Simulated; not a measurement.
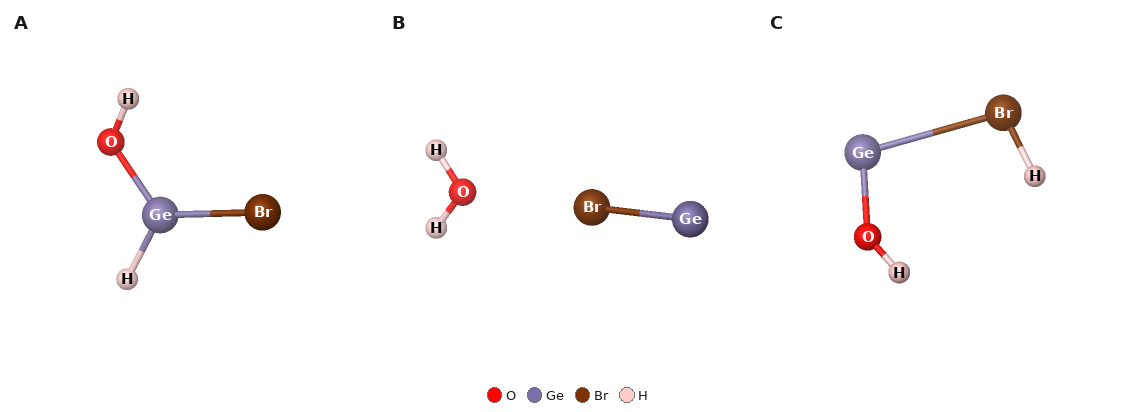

3 stationary structures of one formula. State: charge +1, singlet. Geometries: PBE0-D4/def2-TZVP. Electronic energies: RHF-CCSD(T) (frozen core)/def2-TZVPP, without zero-point energy. No frequency run is at hand to confirm each as a minimum.

Which structure is the most stable?

A is lowest (Cs); B lies 2.4 kcal/mol above it, C lies 2.6 kcal/mol above it (Cs).

Time and hardware: 3 timed runs behind this (CCSD(T)/def2-TZVPP; inputs of 5 atoms) took 55 to 58 s of wall time each, on 2 threads of Arm Neoverse V2. The hosts were shared, so the times are rough. The program was a development build.
